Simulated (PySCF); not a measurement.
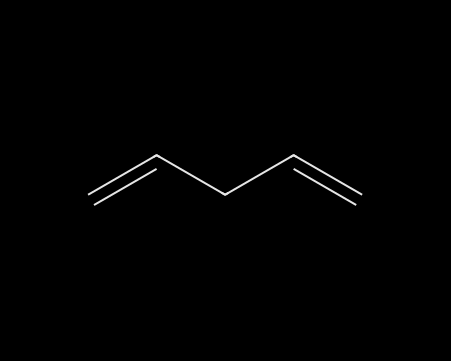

The picture comes from a calculation with PySCF.

2D structure.

> Write the SMILES.

C=CCC=C

> Give the formula, hydrogens included.

C5H8.

Timing: the PBE0-D3(BJ)/def2-SVP geometry optimisation behind this (13 atoms in its input) took 20 s on one thread of Arm Neoverse V2, with a peak memory of 0.43 GiB. The host was shared with other jobs, which can slow a run.
